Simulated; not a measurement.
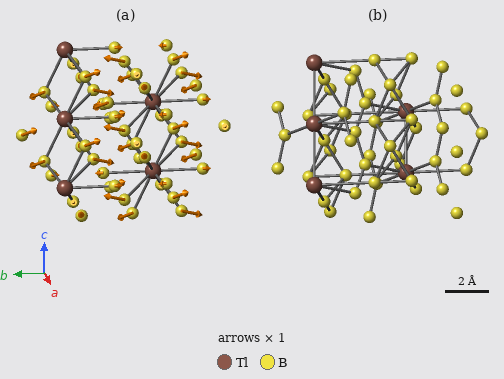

The structure of crystalline TlB₈ (a generated structure, set up in I4/mmm) (coarse preliminary run) before (left) and after (right) a relaxation, at one scale. The orange arrows give the displacements (the part carried along by the change of the cell is left out), at their true length.

The picture is a ball-and-stick view of the atoms within 5.0 Å of the atom that moves most (axes of the conventional cell (2 times the calculation's cell)), seen from a free direction. Lengths and directions refer to the drawn axes.

Theory: DFT PBE, scalar-relativistic, plane waves, PAW.

Input
```yaml
crystal:
  lattice:
    - [-3.63431259, 3.63431259, 1.70079827]
    - [3.63431259, -3.63431259, 1.70079827]
    - [3.63431259, 3.63431259, -1.70079827]
  atoms:
    - { symbol: Tl, position: [0.0, 0.0, 0.0] }
    - { symbol: B, position: [0.33815244, 0.33815244, 0.67630488] }
    - { symbol: B, position: [0.66184756, 0.66184756, 0.32369512] }
    - { symbol: B, position: [0.66184756, 0.33815244, 0.0] }
    - { symbol: B, position: [0.0, 0.67072177, 0.67072177] }
    - { symbol: B, position: [0.32927823, 0.0, 0.32927823] }
    - { symbol: B, position: [0.67072177, 0.0, 0.67072177] }
    - { symbol: B, position: [0.0, 0.32927823, 0.32927823] }
    - { symbol: B, position: [0.33815244, 0.66184756, 0.0] }
basis:
  ecutwfc: 420
kpoints:
  mp_grid: { grid: [6, 6, 6] }
hamiltonian:
  xc: pbe
scf:
  occupations: { method: gaussian, width: 0.1 }
  lower_state_search: "off"
output:
  forces: true
  stress: true
  eigenvalues: true
relax:
  adjacent_minimum: "off"
  f_tol: 0.04
  max_steps: 70
  cell: { stress_tol: 0.4 }
```

Command:
```bash
dft run input.yaml --threads 1 --pin off --max-ram 2560MiB --backend cpu --events-out ev --progress --plain --runs-dir out
```

Question: Summarise the run.

Answer: The largest moves relative to the cell, 1.23 Å, are those of B2, B3, B4 and B9. B4 goes along [−1 1 0]. Tl stays in place. The volume changes by −4.0 %, with a = b 7.269 → 7.569 Å (+4.1 %), c 3.402 → 3.012 Å (−11.5 %). Among the contacts that change: Tl1–B2 3.476 → 2.389 Å, Tl1–B2 (another image) 2.379 → 3.324 Å, B2–B3 2.485 → 1.612 Å, B5–B8 2.482 → 1.781 Å. New near contacts form: B2–B3 (2.49 → 1.61 Å), B4–B9 (2.49 → 1.61 Å), B5–B6 (2.44 → 1.96 Å), B5–B7 (2.44 → 1.96 Å). Near contacts open: Tl1–B2 (2.38 → 3.32 Å), Tl1–B3 (2.38 → 3.32 Å), Tl1–B4 (2.38 → 3.32 Å), Tl1–B9 (2.38 → 3.32 Å). The space group stays I4/mmm (No. 139). Over 11 accepted moves (12 points after the start) the energy falls by 1502 meV per atom. Largest force component: 2.1 eV/Å at the start, 0.0071 eV/Å at the end. The pressure goes from −6.18 to 0.02 GPa. The SCF was repeated once at an unchanged geometry on a basis and grid sized afresh for the cell, which shifted the energy by 0.2 meV per atom at most. Cost: 32 s on 1 thread of Intel(R) Xeon(R) 6975P-C (Granite Rapids) (shared host), peak memory 0.53 GiB.
